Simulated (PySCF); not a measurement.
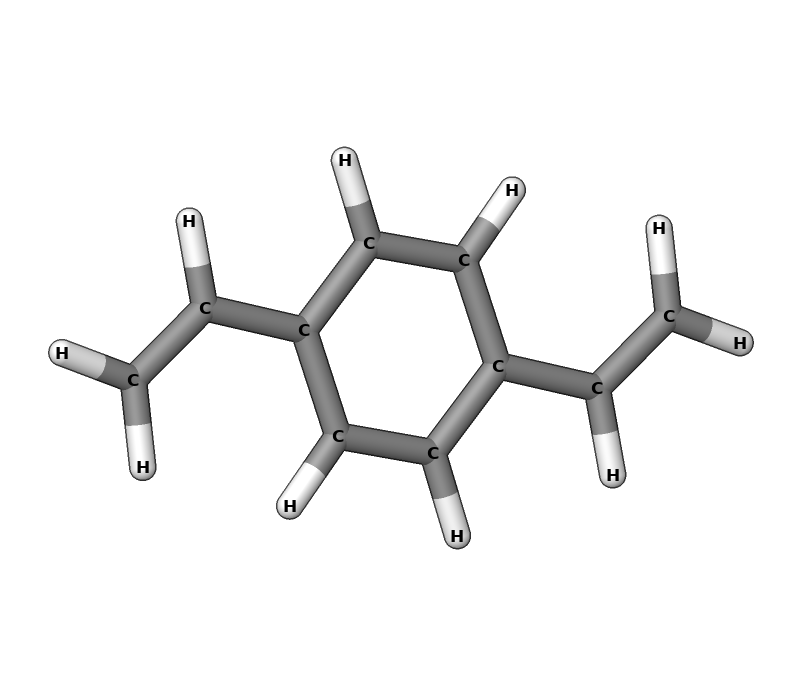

Stick drawing of a structure.

The geometry was computed by an optimisation with PBE0-D3(BJ)/def2-SVP. No frequency run is at hand to confirm it as a minimum.

**Count the atoms of each element.**

C₁₀H₁₀, 20 atoms: 10 carbon and 10 hydrogen.

**Describe its rings.**

Independent rings (smallest set): 1 of 6 members, 1 of them aromatic.

The parts below concern this one geometry. Atoms keep their numbers from picture to picture.

## Shape

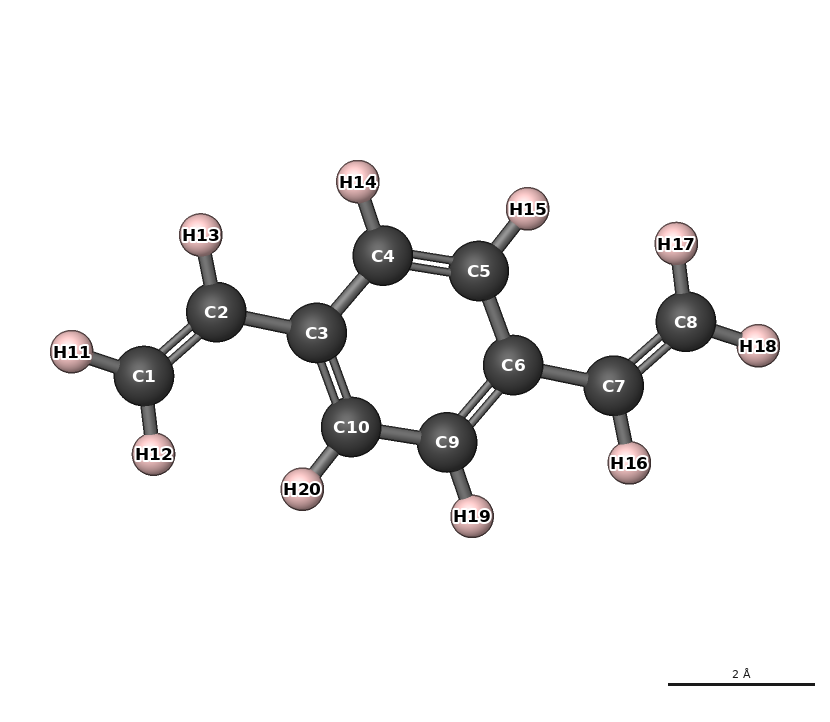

Numbered structure. No frequency run is at hand to confirm it as a minimum.

Give the bond lengths. Leave out bonds to hydrogen.

```csv
bond,length (Å),order
C1–C2,1.339,double
C2–C3,1.466,single
C3–C4,1.405,aromatic
C3–C10,1.404,aromatic
C4–C5,1.387,aromatic
C5–C6,1.404,aromatic
C6–C7,1.466,single
C6–C9,1.405,aromatic
C7–C8,1.339,double
C9–C10,1.387,aromatic
```

## NMR shielding

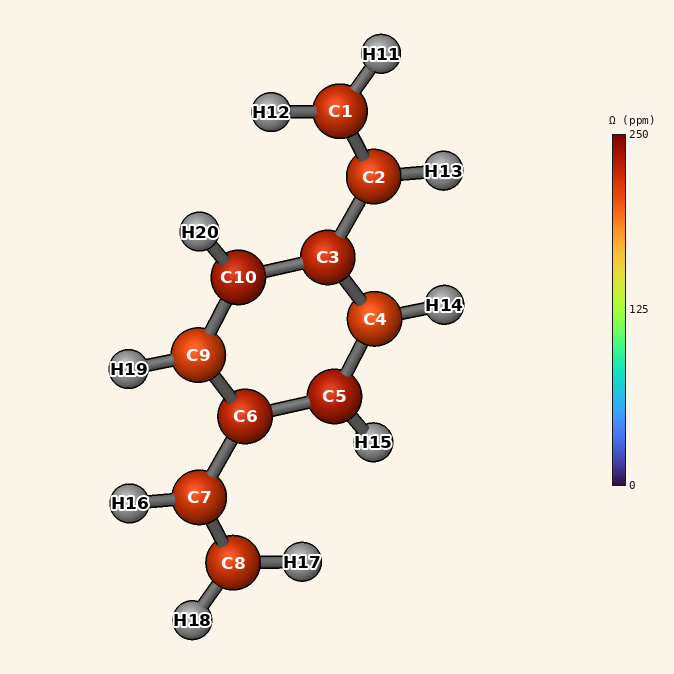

The C atoms are coloured by the span of their shielding tensor. No frequency run is at hand to confirm it as a minimum. Properties computed with GIAO PBE0/pcSseg-1 NMR shielding, non-relativistic, IEF-PCM cyclohexane (PySCF 2.14.0). Principal shieldings σ11 ≤ σ22 ≤ σ33, span Ω = σ33 − σ11, skew κ = 3(σiso − σ22)/Ω.

Give the shielding tensors of the C atoms.

```json
{"atom": "C1, C8", "σ11": "−47.3", "σ22": "71.8", "σ33": "169.5", "σiso": "64.7", "Ω": "216.8", "κ": "−0.10"}
{"atom": "C2, C7", "σ11": "−74.5", "σ22": "54.0", "σ33": "140.7", "σiso": "40.1", "Ω": "215.2", "κ": "−0.19"}
{"atom": "C3, C6", "σ11": "−50.0", "σ22": "7.5", "σ33": "173.2", "σiso": "43.5", "Ω": "223.2", "κ": "0.48"}
{"atom": "C4, C9", "σ11": "−50.9", "σ22": "37.9", "σ33": "158.5", "σiso": "48.5", "Ω": "209.4", "κ": "0.15"}
{"atom": "C5, C10", "σ11": "−49.3", "σ22": "40.1", "σ33": "178.8", "σiso": "56.5", "Ω": "228.1", "κ": "0.22"}
```

Shieldings and span in ppm.

## Electronic properties

No frequency run is at hand to confirm it as a minimum. Method: PBE0/pcSseg-1 in dimethylsulfoxide (IEF-PCM) (PySCF 2.14.0).

**Estimate the HOMO energy (Kohn–Sham orbital).**

−6.32 eV.

**What is the LUMO energy (Kohn–Sham orbital)?**

−1.63 eV.

## Charges

The questions are on IAO charges. No frequency run is at hand to confirm it as a minimum. Level of theory: PBE0/pcSseg-1 in cyclohexane (IEF-PCM) (PySCF 2.14.0).

List the IAO charges.

| atom | value (e) |
| --- | --- |
| C1 | −0.31 |
| C2 | −0.14 |
| C3 | −0.01 |
| C4 | −0.15 |
| C5 | −0.15 |
| C6 | −0.01 |
| C7 | −0.14 |
| C8 | −0.31 |
| C9 | −0.15 |
| C10 | −0.15 |
| H11 | 0.16 |
| H12 | 0.14 |
| H13 | 0.15 |
| H14 | 0.15 |
| H15 | 0.15 |
| H16 | 0.15 |
| H17 | 0.14 |
| H18 | 0.16 |
| H19 | 0.15 |
| H20 | 0.15 |

Wall time of the runs with 20 atoms in the input: PBE0/pcSseg-1 NMR shielding (2 runs), 38 to 42 s each; PBE0-D3(BJ)/def2-SVP geometry optimisation, 55 s. They ran on one thread (processor not recorded). This isn't a like-for-like benchmark.
